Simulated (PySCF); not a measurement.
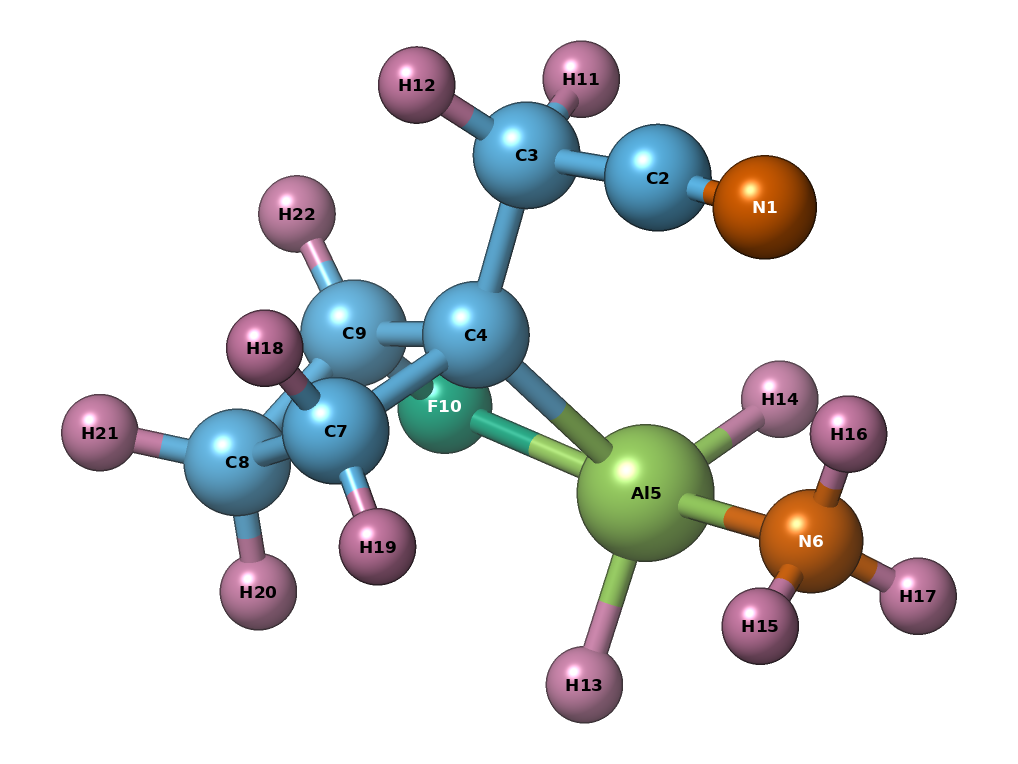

Computed geometry: GFN2-xTB optimisation. No frequency run is at hand to confirm it as a minimum. Electric field gradients from the ground-state density, PBE0/pcSseg-1 (PySCF 2.14.0), non-relativistic apart from any core potentials.

Give the largest field-gradient component, the quadrupole coupling constant and the asymmetry for 14N at N1 (Q = 20.44 mb), 27Al at Al5 (Q = 146.6 mb), 14N at N6 (Q = 20.44 mb), 2H at H11 (Q = 2.86 mb), 2H at H12 (Q = 2.86 mb).

```
atom  V_zz (a.u.)  e²qQ/h (MHz)     η
  N1       −0.899         −4.32  0.06
 Al5        0.740          25.5  0.78
  N6       −0.671         −3.22  0.15
 H11        0.296         0.199  0.04
 H12        0.292         0.196  0.04
```

The geometry is semi-empirical. Around Al such bond lengths and angles can be off by a tenth of an ångström or more and by several degrees, and values that hang on the shape move with them.

The PBE0/pcSseg-1 NMR shielding run behind this (22 atoms in its input) took 54 s on one thread of Arm Neoverse V2, with a peak memory of 1.1 GiB. The host was shared, so the time is rough.
